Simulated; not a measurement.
## Single-point calculation of CF3 (charge −1)

The run: single-point calculation of CF3, charge −1. Method and program: HSE06/def2-SVP, RKS, dispersion D3(BJ).

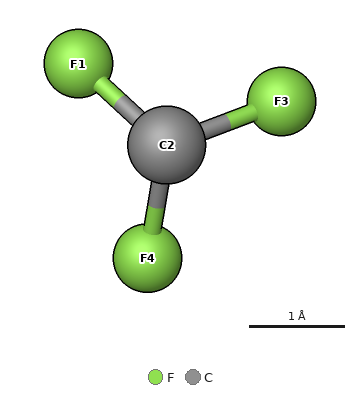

Fig. 1: The structure as given in the input (ball-and-stick view, seen on its broad side; atoms are numbered from 1 in the order of the input).

The input:
```yaml
basis:
  gaussian:
    orbitals: def2-SVP
    ghost_atoms: [{symbol: O, position_ang: [0.636700, -1.030300, 0.419000]}, {symbol: Si, position_ang: [-0.035700, 0.346500, -0.187000]}, {symbol: H, position_ang: [0.069100, -1.629200, 0.904700]}, {symbol: H, position_ang: [-1.128300, 0.045700, -1.152800]}, {symbol: H, position_ang: [1.060500, 1.064900, -0.875600]}, {symbol: H, position_ang: [-0.602300, 1.202400, 0.891700]}]
crystal:
  periodic: [false, false, false]
  atoms:
    - {symbol: F, position_ang: [6.949200, -1.278640, -0.837780]}
    - {symbol: C, position_ang: [6.223610, -1.724190, -1.973990]}
    - {symbol: F, position_ang: [5.647910, -2.911520, -1.449640]}
    - {symbol: F, position_ang: [7.281480, -2.280000, -2.740410]}
hamiltonian: {xc: {name: HSE06}, dispersion: d3bj}
total_charge: -1
```

Hardware: 1 thread of Intel Xeon @ 2.50GHz (Skylake/Cascade Lake), 189 GiB of memory available, shared host.

Launched with:
```bash
dft run molecule.yaml --threads 1 --pin off --max-ram 2610MiB --events-out events.jsonl --progress --plain --runs-dir runs
```

Log:
```
Functional definition: HSE06
  name "HSE06"
  parameter a = 0.25
  parameter omega = 0.11/bohr
  exchange = pbe_x - a*pbe_x_sr(omega) + a*exact_x_sr(omega)
  correlation = pbe_c
1015 factors; their error is unknown
87 factors; integrals over basis functions are off by at most 4.1e-6 eV
mean field evaluation 1: about -9169.4042 eV, gradient 2.0e1 eV
mean field evaluation 2: about -9169.8198 eV, gradient 1.2e1 eV
mean field evaluation 4: about -9170.0162 eV, gradient 8.1e-1 eV
mean field evaluation 8: about -9170.0289 eV, gradient 1.4e-1 eV
mean field -9170.02896608 eV, -336.9923488345 hartree, gradient 1.0e-5 eV, S^2 0.000000; 0 other end points of the search recorded, 0 dependent functions left out
reference -9170.02897898 eV, -336.9923493087 hartree; 17, 17 occupied and 91, 91 virtual orbitals, 1015 factors
Total energy: -9170.04689499 eV, -336.9930077100 hartree
```

Summary:

```tsv
quantity	value
outcome	converged
total energy	−336.993008 hartree
SCF energy	−336.992349 hartree
dispersion energy	−0.000658 hartree
basis functions	108
SCF solution under orbital rotations	stable
wall time	4.5 s
peak memory	0.18 GiB
```
